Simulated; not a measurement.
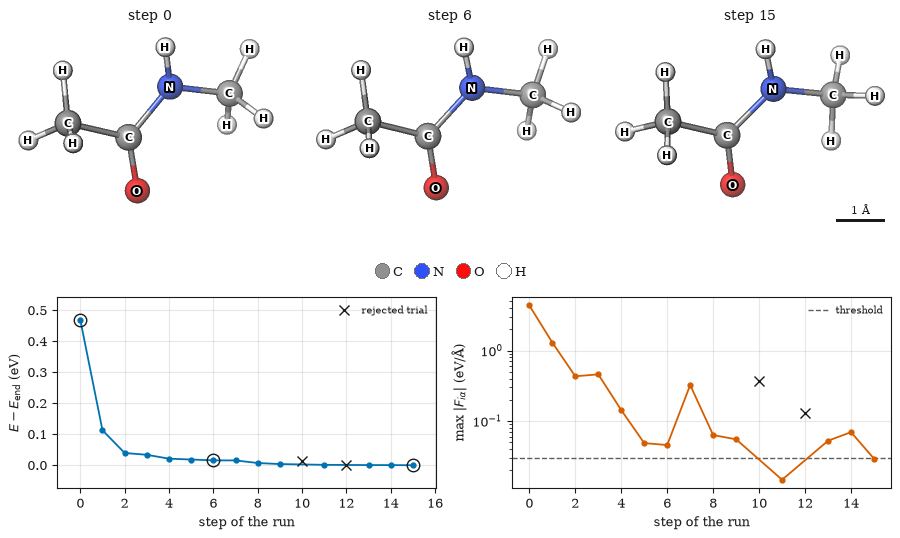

Frames of a relaxation of C3H7NO (coarse preliminary run), marked on the history of the run. The picture is a ball-and-stick view, seen at a tilt.

The start comes from a force field.

Method: RKS PBE-D4/def2-SVP. Settings: force threshold 0.03 eV/Å; at most 200 steps.

What happens along the run?

Answer. The atom that moves furthest after the best rigid fit is an H atom (0.53 Å). Largest moves by element: H 0.53 Å, O 0.27 Å, N 0.15 Å, C 0.08 Å. Near-neighbour distances that change, for instance: C–H 1.029 → 1.109 Å, C–N 1.382 → 1.445 Å, C–H 1.060 → 1.112 Å, C–C 1.576 → 1.524 Å. Among the angles between lasting bonds that change: H–C–H 116.6° → 106.9°, C–C–H 107.5° → 114.3°, N–C–H 111.7° → 106.7°. Among other motions, groups turn about C–N by about 30°. Over 13 accepted moves (15 points after the start) the energy falls by 0.469 eV. Largest force component: 4.4 eV/Å at the start, 0.029 eV/Å at the end. The line search rejected the trial steps at points 10, 12 of the run, counted from 0. The forces were under the threshold at step 11 (counted from 0), but the run went on from there. From step 0 to 6: an H atom moves most (0.20 Å), energy −0.453 eV. From step 6 to 15: H atoms move most (0.36 Å), energy −0.016 eV.

```tsv
step	E − E(0), eV	largest force component, eV/Å	note
0	0.0000	4.3673	
1	-0.3560	1.2985	
2	-0.4294	0.4305	
3	-0.4353	0.4584	
4	-0.4478	0.1425	
5	-0.4506	0.0483	
6	-0.4533	0.0454	
7	-0.4534	0.3232	
8	-0.4618	0.0629	
9	-0.4652	0.0547	
10	-0.4545	0.3678	rejected
11	-0.4677	0.0146	
12	-0.4669	0.1306	rejected
13	-0.4685	0.0523	
14	-0.4685	0.0692	
15	-0.4690	0.0290
```

The run behind this (12 atoms in its input) took 18 s (wall time) on 4 threads of Arm Neoverse V1. The command was `dft run in.yaml --threads 4 --pin off --events-out ev --progress --plain --max-ram 10444MiB`. The host was shared, so the time is rough. The program was a development build.
